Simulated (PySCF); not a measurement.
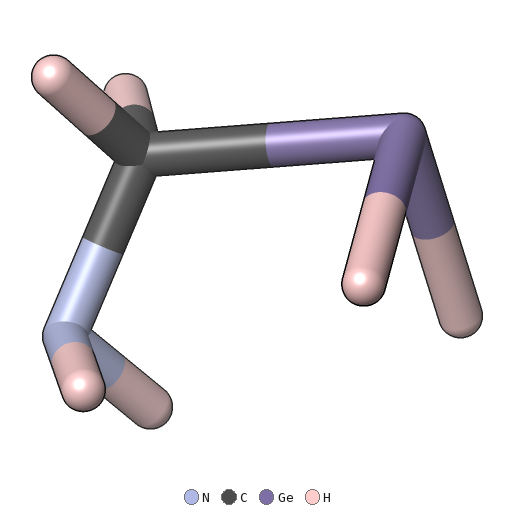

State: charge −1, singlet. Computed geometry: GFN2-xTB optimisation. No frequency run is at hand to confirm it as a minimum. Method: B3LYP/def2-SVPD, gas phase (PySCF 2.14.0).

Computed properties:

The species is CH6GeN(-) (`N[CH2][GeH2-]`).
- HOMO energy (Kohn–Sham orbital): −0.04 eV
- mean static polarisability: 88.6 bohr³

The geometry is semi-empirical. Around Ge such bond lengths and angles can be off by a tenth of an ångström or more and by several degrees, and values that hang on the shape move with them.

The TDDFT B3LYP/def2-SVPD run behind this (9 atoms in its input) took 14 s of wall time on one thread (processor not recorded).
